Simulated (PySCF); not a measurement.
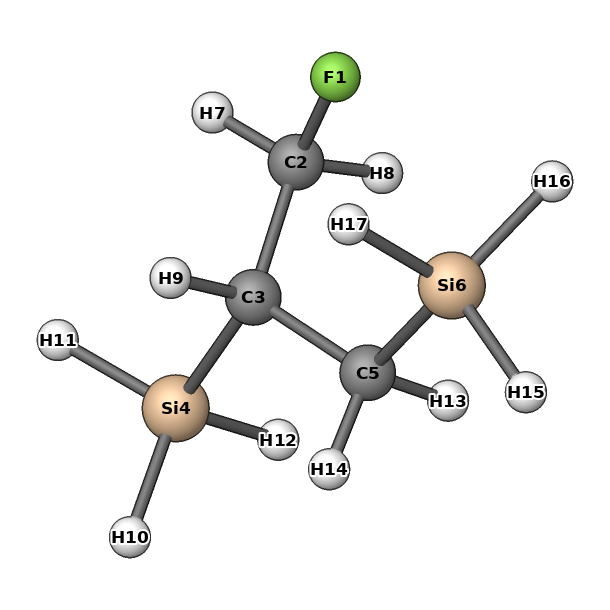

The questions are on ESP-fitted charges. The geometry was computed by an optimisation with PBE0-D3(BJ)/def2-SVP. No frequency run is at hand to confirm it as a minimum. Level of theory: PBE0/pcSseg-1, gas phase (PySCF 2.14.0).

Which atom carries the highest charge (most positive or least negative)?

Si6 (0.38 e).

And the lowest?

C5 (−0.27 e).

Give the ESP-fitted charges atom by atom.

```tsv
atom	value (e)
F1	−0.23
C2	0.04
C3	−0.06
Si4	0.20
C5	−0.27
Si6	0.38
H7	0.08
H8	0.09
H9	0.10
H10	−0.06
H11	−0.07
H12	−0.07
H13	0.10
H14	0.09
H15	−0.13
H16	−0.09
H17	−0.10
```

Timing: the PBE0/pcSseg-1 NMR shielding run behind this (17 atoms in its input) took 21 s on one thread (processor not recorded).
